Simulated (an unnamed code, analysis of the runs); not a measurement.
# Scatterers in a linear Ni chain, part 3 of 6

Wanted: T(E), conductance and thermopower of the chain with each of a few defects.

unnamed code; DFT PBE, plane waves, PAW; relaxation of a chain's period (the session's first sound run).

So far, conductance of the lead as this run defines it (G₀): step 3 (bands of the perfect wire) 3.00.

### 5. The open system, 14 atoms, defect one Ni replaced by Al

This step: DFT PBE, plane waves, PAW; transmission of a junction in a chain (unnamed code).

The cell is now read as a scatterer between two semi-infinite leads, named by two sites one period apart. The scattering states in its self-consistent potential are matched to the leads' states at each energy. One point across is taken, as for a wire in vacuum.

File input.yaml:

```yaml
crystal:
  lattice:
    - [7.5, 0.0, 0.0]
    - [0.0, 7.5, 0.0]
    - [0.0, 0.0, 30.463608708]
  atoms:
    - { symbol: Ni, position: [0.5, 0.5, 0.0], spin: 1.11 }
    - { symbol: Ni, position: [0.5, 0.5, 0.071555186], spin: 1.11 }
    - { symbol: Ni, position: [0.5, 0.5, 0.143110372], spin: 1.11 }
    - { symbol: Ni, position: [0.5, 0.5, 0.214665559], spin: 1.11 }
    - { symbol: Ni, position: [0.5, 0.5, 0.2846723193], spin: 1.1 }
    - { symbol: Ni, position: [0.5, 0.5, 0.3546592417], spin: 1.06 }
    - { symbol: Ni, position: [0.5, 0.5, 0.4265301567], spin: 0.72 }
    - { symbol: Al, position: [0.5, 0.5, 0.5] }
    - { symbol: Ni, position: [0.5, 0.5, 0.5734698433], spin: 0.72 }
    - { symbol: Ni, position: [0.5, 0.5, 0.6453407583], spin: 1.06 }
    - { symbol: Ni, position: [0.5, 0.5, 0.7153276807], spin: 1.1 }
    - { symbol: Ni, position: [0.5, 0.5, 0.785334441], spin: 1.11 }
    - { symbol: Ni, position: [0.5, 0.5, 0.856889628], spin: 1.11 }
    - { symbol: Ni, position: [0.5, 0.5, 0.928444814], spin: 1.11 }
magnetization:
  spin_polarized: true
kpoints:
  mp_grid: { grid: [1, 1, 4] }
scf:
  occupations: { method: fermi_dirac, width: 0.05 }
hamiltonian:
  xc: pbe
output:
  transmission:
    e_range: [-2, 2]
    de: 0.035
    kmesh: [1, 1]
    reduced_basis: true
    leads: [[13, 0]]
  dos: { projected: true, e_range: [-4, 3] }
  write_potential: true
  write_density: true
  volumetric_format: npy
  elf: true
```

The run is started by

```sh
dft run input.yaml --threads 4 --pin off --max-ram 8192MiB --backend cpu --events-out ev --progress --plain --runs-dir out
```

Numbers of over 12 decimals in the logs are rounded to 6 here.

Log:

```text
[...]
Crystal: 14 atoms, lattice volume = 1713.578 Å³
Basis set: ecut = 420 eV, 33597 PW (Γ)
Bands: 151, of which v1, the nominal top of the filled ones, is band 119 counted from 1 (118 counted from 0)
Symmetry: 16 space group operations
[...]
k-points: 3 of 4
[...]
Starting moments: Σ|m| = 13.53 μB on 13 of 14 sites
[...]
SCF iter   1: F=—  HF=-76398.754280 eV  |F-HF|=—  |Δ(HF+E_count)|=         —  Δρ=3.10e-2 (↑3.10e-2 ↓1.32e-2)  dr2=2.79e1  dr2_m=2.01e0  M=15.826 μB ∫|m|=16.014 μB  β_m=0.30  ethr=3.10e-3  ⟨swp⟩=7.3  Hψ=3861  notcnv=0  defer=10
[...]
SCF iter  33: F=-76416.838284 eV  HF=-76416.838285 eV  |F-HF|=6.27e-8  |Δ(HF+E_count)|=   5.46e-9  Δρ=2.40e-6 (↑2.64e-7 ↓2.40e-6)  dr2=8.36e-8  dr2_m=2.15e-8  M=14.028 μB ∫|m|=14.681 μB  ethr=2.69e-11  ⟨swp⟩=13.3  Hψ=4591  notcnv=0
SCF 1 converged in 33 iterations: F = -76416.838284 eV  dr2 = 8.36e-8
[...]
transmission: 76 of 456 steps passed
transmission: 114 of 456 steps passed
[...]
transmission: 456 of 456 steps passed
Symmetry: 8 space group operations
[...]
SCF iter   3: F=—  HF=-76416.837921 eV  |F-HF|=—  |Δ(HF+E_count)|=   4.21e-2  Δρ=7.11e-4 (↑1.24e-4 ↓7.11e-4)  dr2=2.51e-2  dr2_m=1.76e-3  M=14.037 μB ∫|m|=14.691 μB  ethr=4.22e-7  ⟨swp⟩=1.0  Hψ=2607  notcnv=0
[...]
WARN: The output density's exchange-correlation potential varies sharply where the density is thin. Do not read a vacuum level from v_tot or v_xc, or from such a field of the output density. On a cell that repeats whose density bears no net charge and no dipole along the vacuum's axis use v_es (v_loc + v_h of the components); under efield.dipole_correction with no amplitude use v_es + v_field, which holds any externa [...]
SCF converged after 33 iterations
Magnetization: 14.0283 μB (125.5141 up, 111.4859 down)
Absolute magnetization: 14.6828 μB (∫|ρ↑−ρ↓|, with the PAW one-centre terms)
[...]
Per-site moments (μB) at R_I (Å): [(1.117234, 0.899180), (1.105768, 0.899180), (1.091570, 0.899180), (1.101703, 0.879722), (1.100412, 0.879472), (1.057607, 0.879472), (0.722837, 0.903147), (-0.018890, 0.923240), (0.722837, 0.903147), (1.057607, 0.879472), (1.100412, 0.879472), (1.101703, 0.879722), (1.091570, 0.899180), (1.105768, 0.899180)]
Free energy (F): -76416.838284 eV
[...]
Internal energy: -76416.554536 eV  (E = F + TS)
E sigma→0 (E₀):  -76416.696410 eV
Entropy (-TS):   -0.283748 eV (-20.268 meV/atom)
Fermi energy:    -2.755889 eV
[...]
--- Band table (eV; the first three rows and the last of 6) ---
  k-point 0 ↑: bands = [... 115 lower, -3.6377, -3.5949, -3.5949, -3.5698, -3.5402, -3.5325, -3.5294, -3.4621, ... 28 higher]
  k-point 1 ↑: bands = [... 115 lower, -3.6375, -3.5746, -3.5633, -3.5633, -3.5402, -3.5325, -3.5260, -3.4711, ... 28 higher]
  k-point 2 ↑: bands = [... 115 lower, -3.5809, -3.5564, -3.5402, -3.5340, -3.5340, -3.5324, -3.5089, -3.4858, ... 28 higher]
  k-point 2 ↓: bands = [... 115 lower, -2.6628, -2.6320, -2.6075, -2.6041, -2.4268, -2.3559, -2.3559, -2.3450, ... 28 higher]
--- Transmission ---
  basis      : 497 plane waves across, 38 finite elements along
  points     : 1, standing for a mesh of 1 x 1
[...]
crystal 0  : Ni1, at the sites [13, 0], period 2.1798 Å, over 15.26 Å; its Hamiltonian steps by up to 16.2 meV
[...]
filled         : 25.3 meV over the level at which it is neutral
    channels       : 1.000000e0 up, 5.000000e0 down
[...]
junction   : crystal 0 to crystal 0, 0.40 to 28.68 Å
    transmission   : 9.349403e-1 up, 1.246970e0 down
    error estimate : 3.802964e-5 up, 8.709820e-4 down from the reduction of the transverse basis, at the most 1.778137e-3 at -0.215000 eV
    conductance    : 1.5030e14 S/m² at 300 K (1.5027e14 on every other energy)
    error estimate : 0.0 % from the energy spacing and 0.0 % from band edges of the leads and from resonances (wavevectors taken as independent; lower de), 0.0 % from the reduction of the transverse basis, 1.6 % from the steps of its leads' Hamiltonians or their offsets (lay more layers), 0.6 % from the distance to neutral
    resistance     : 9.1466e-4 Ω µm² beyond half of each lead's own
```

Run time: 78 s. Hardware: 4 threads of AMD EPYC 9R45, shared host; peak memory 5.5 GiB.

This step gave:

```yaml
energy_at_zero_smearing: -76416.6964 eV
total_moment: 14.03 μB
transmission_at_the_energy_nearest_the_fermi_level_spin_up: 0.9349
transmission_at_the_energy_nearest_the_fermi_level_spin_down: 1.247
step_of_the_lead_s_hamiltonian: 16.2 meV
conductance_of_the_junction: 1.091 G₀
```

Transmission against energy, zero at the Fermi level:

```
energy (eV)  spin up  spin down
    -2.0000    0.993      0.988
    -1.7550     1.07       1.00
    -1.5100     1.16       1.09
    -1.2650     1.20       1.21
    -0.9850     2.16       1.34
    -0.7400    0.717       1.50
    -0.5650    0.994       1.59
    -0.4950    1.000       1.57
    -0.2500    0.974       1.37
    -0.0050    0.935       1.25
     0.2400    0.900       1.22
     0.4850    0.870       1.17
     0.7650    0.840      0.870
     1.0100    0.813      0.829
     1.2550    0.785      0.796
     1.5000    0.754      0.768
     1.7450    0.721      0.740
```

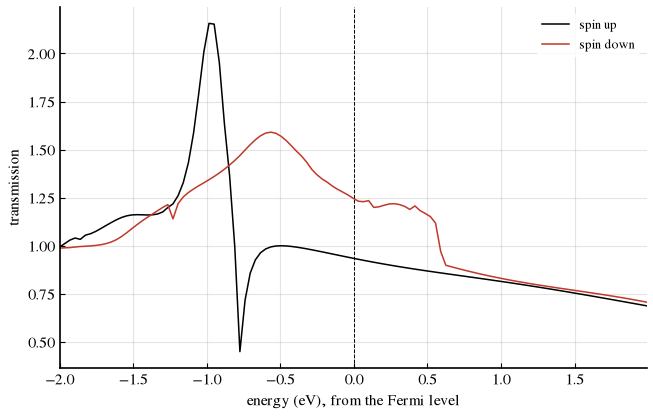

Transmission against energy.

Table of open channels of the lead by energy, zero at the Fermi level:

```
energy (eV)  spin up  spin down
    -2.0000        3          1
    -1.7550        4          3
    -1.5100        5          3
    -1.2650        6          3
    -0.9850        5          4
    -0.7400        1          5
    -0.4950        1          5
    -0.2500        1          6
    -0.0050        1          5
     0.2400        1          4
     0.4850        1          3
     0.7650        1          1
     1.0100        1          1
     1.2550        1          1
     1.5000        1          1
     1.7450        1          1
```

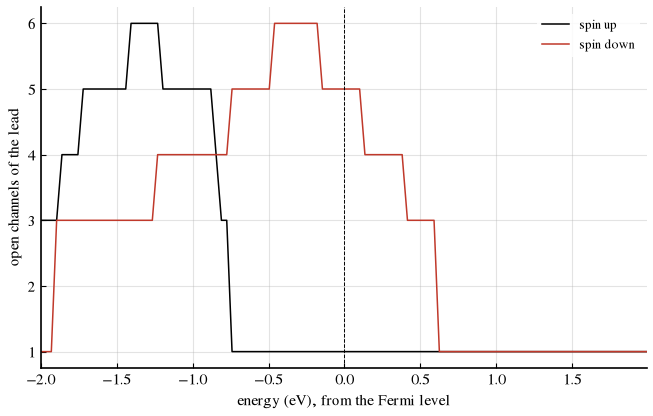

Open channels of the lead, plotted against energy.

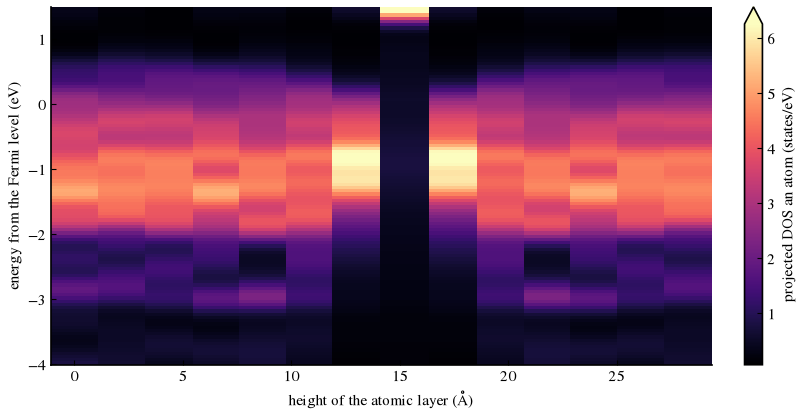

Projected DOS an atom over height of the atomic layer and energy from the Fermi level. Layers: Ni Ni Ni Ni Ni Ni Ni Al Ni Ni Ni Ni Ni Ni (hydrogen named only where alone); broadened by a Gaussian of 0.15 eV, since few k-points sample the long cell.

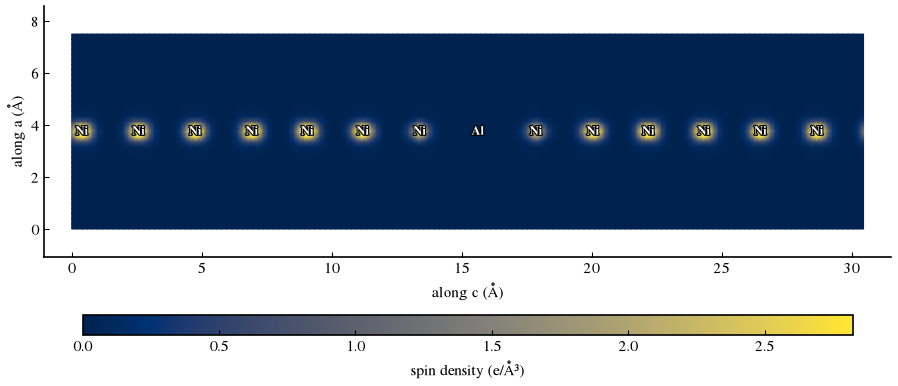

Spin density in the ca plane at fractional y = 0.500, with atoms of Ni and Al within 0.2 Å of it.

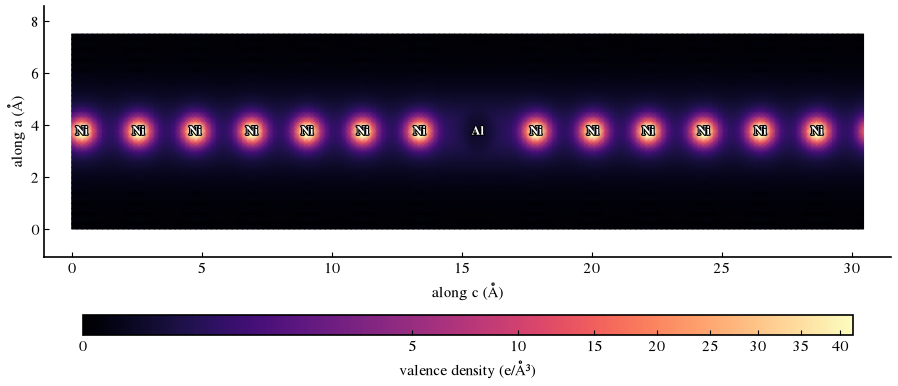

Valence density in the ca plane at fractional y = 0.500, with atoms of Ni and Al within 0.2 Å of it. It is the smooth field of the valence electrons, not physical close to the nuclei. The colour scale is stretched toward low values.

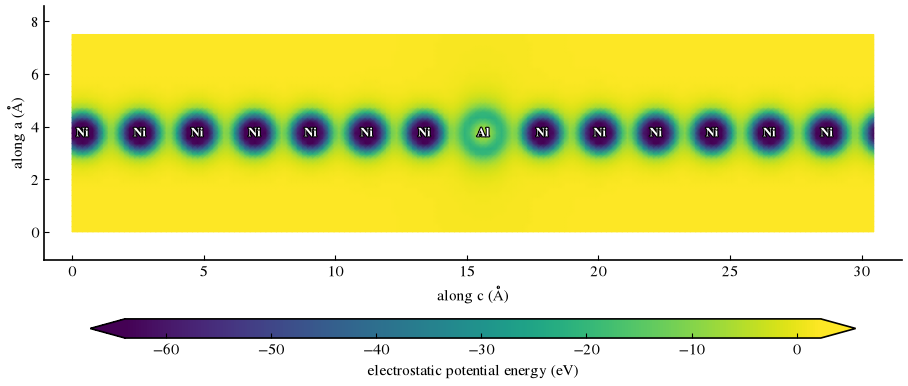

Electrostatic potential energy in the ca plane at fractional y = 0.500, with atoms of Ni and Al within 0.2 Å of it. With pseudopotentials it is smooth inside the atoms' cores, unlike the true potential.

By hand: the program gives 1.5030 × 10^14 S/m² over the cell's cross-section of 56.25 Å² = 5.625 × 10^-19 m², so one cell conducts 8.454 × 10^-5 S. Divided by G0 = 2e²/h = 7.748 × 10^-5 S this is 1.09 G0, a resistance of 11.8 kΩ.

The conductance is 1.09 G₀, with 1 spin-up and 5 spin-down channels open in the lead. The lead's Hamiltonian steps by 16.2 meV, which the program lets pass, though it counts in the error estimate.

### 6. Landauer integrals, 14 atoms

This step: Landauer integrals over the computed T(E), interpolated linearly between its energies (analysis of the runs above).

Conductance and thermopower are moments of T(E) over the thermal window; sliding the window along E stands for a gate that leaves T(E) rigid.

Numbers from this step:

```
conductance at 300 K, interpolated from T(E) : 1.091 G₀
thermopower at 300 K                         : 1.696 μV/K
Lorenz number over L0                        : 1.002
spin polarisation of the transmission        : -14.25 %
```

T(E) held rigid; rough near sharp steps of T(E). Conductance at 300 K against shift of the leads' level:

```
shift of the leads' level (eV)  conductance at 300 K (G₀)
                          -1.6                       1.09
                          -1.4                       1.16
                          -1.2                       1.24
                          -1.0                       1.67
                          -0.8                       1.20
                          -0.6                       1.27
                          -0.4                       1.25
                          -0.2                       1.15
                           0.0                       1.09
                           0.2                       1.06
                           0.4                       1.04
                           0.6                      0.919
                           0.8                      0.850
                           1.0                      0.823
                           1.2                      0.797
                           1.4                      0.773
                           1.6                      0.749
```

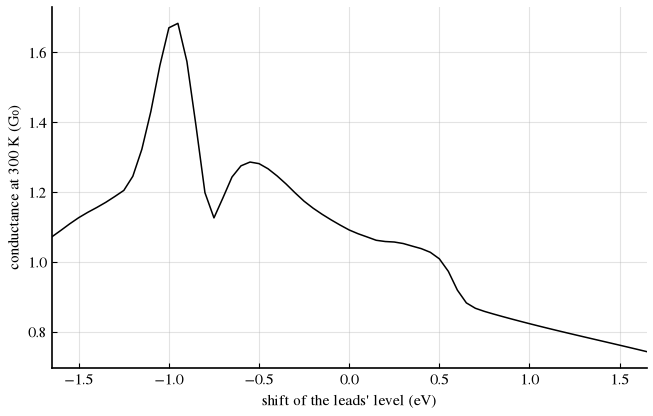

Conductance at 300 K, plotted against shift of the leads' level.

T(E) held rigid; rough near sharp steps of T(E). Thermopower at 300 K against shift of the leads' level:

```
shift of the leads' level (eV)  thermopower at 300 K (μV/K)
                          -1.6                        -2.53
                          -1.4                        -1.81
                          -1.2                        -7.07
                          -1.0                        -5.44
                          -0.8                         17.2
                          -0.6                        -2.43
                          -0.4                         2.55
                          -0.2                         2.37
                           0.0                         1.70
                           0.2                        0.307
                           0.4                         1.20
                           0.6                         7.39
                           0.8                         1.28
                           1.0                         1.17
                           1.2                         1.13
                           1.4                         1.14
                           1.6                         1.21
```

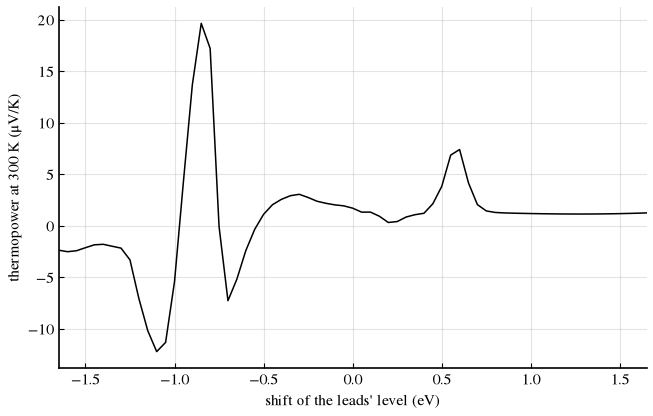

Thermopower at 300 K against shift of the leads' level.

The two levels move by half the bias each and T(E) is held rigid. Table of current from the zero-bias T(E) by bias:

```
bias (V)  current from the zero-bias T(E) (μA)
   0.000                                     0
   0.100                                  8.46
   0.200                                  16.9
   0.300                                  25.4
   0.400                                  34.0
   0.500                                  42.6
   0.600                                  51.2
   0.700                                  60.0
   0.800                                  68.8
   0.900                                  77.7
   1.000                                  86.6
   1.100                                  95.4
   1.200                                   104
   1.300                                   112
   1.400                                   120
   1.500                                   128
   1.600                                   136
   1.700                                   144
   1.800                                   153
   1.900                                   163
   2.000                                   173
```

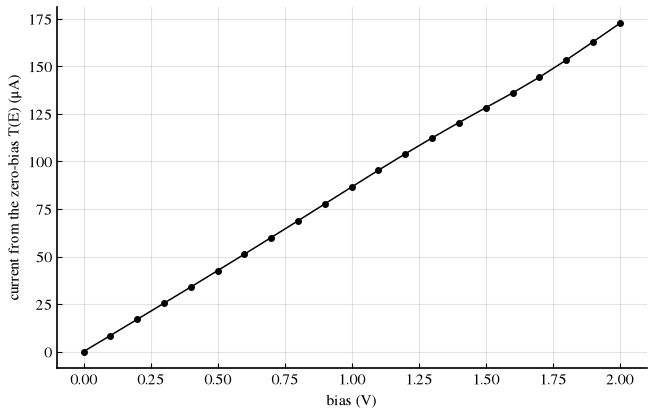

Current from the zero-bias T(E) against bias.

By hand, Mott's formula: S = −(π²k²T/3e) d ln T/dE, and π²k²T/3e = 7.33 μV/K × eV at 300 K. The computed T is 2.22 at -0.075 eV and 2.15 at +0.065 eV (both spins added), so d ln T/dE ≈ -0.232 per eV and S ≈ 1.70 μV/K, against 1.70 from the integrals.

The thermopower is 1.70 μV/K. The Lorenz ratio is 1.00, where the Wiedemann-Franz law gives 1. Moving the level by up to 0.1 eV either way gives 1.3 to 2.0 μV/K.

(Continued in part 4 of 6.)

[Logs are printed without paths, hosts, clocks, repeated set-up lines and the standing remarks that a program may print on its own settings, such as how far it seeks lower states.]

[Hosts, paths, dates, database ids (printed as entryN), source tags and the programs' standing remarks are cut or masked in the printed files.]
